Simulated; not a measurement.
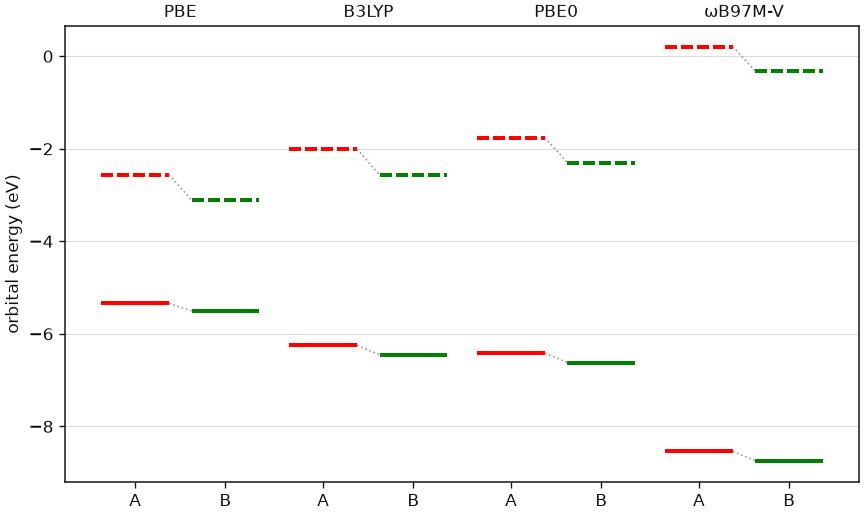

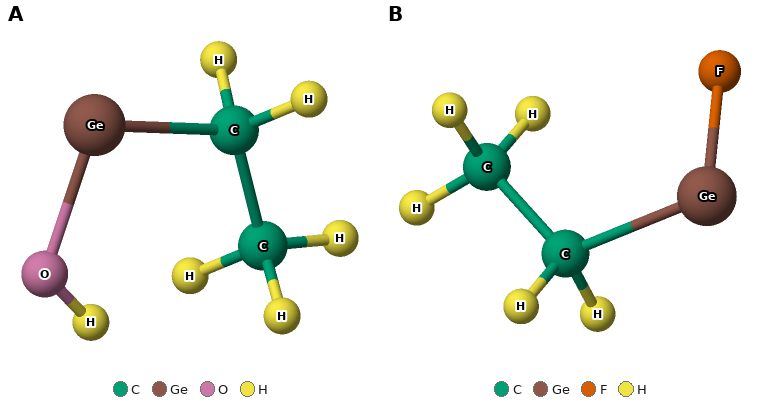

One change: A, C₂H₆GeO (SMILES C[CH2][Ge][OH]), becomes B, C₂H₅FGe (SMILES C[CH2][Ge][F]). OH on Ge is replaced by F. HOMO (solid) and LUMO (dashed) computed in def2-TZVPP at PBE0-D4/def2-TZVP geometries, both minima by their frequencies, gas phase. Empty levels above zero depend strongly on the basis.

Question: What does the change do to HOMO and LUMO?

Answer: PBE: the HOMO falls by 0.16 eV, the LUMO falls by 0.55 eV, and the separation goes from 2.78 to 2.39 eV. B3LYP: the HOMO falls by 0.20 eV, the LUMO falls by 0.56 eV, and the separation goes from 4.24 to 3.89 eV. PBE0: the HOMO falls by 0.21 eV, the LUMO falls by 0.54 eV, and the separation goes from 4.65 to 4.32 eV. ωB97M-V: the HOMO falls by 0.20 eV, the LUMO falls by 0.53 eV, and the separation goes from 8.75 to 8.42 eV.

Question: Do the functionals agree on the effect?

Answer: They agree on the direction for both levels; the HOMO shift lies between −0.21 and −0.16 eV and the LUMO shift between −0.56 and −0.53 eV, while the separations themselves differ by up to 6.0 eV between functionals.

Caveats: one conformer of each flexible molecule.
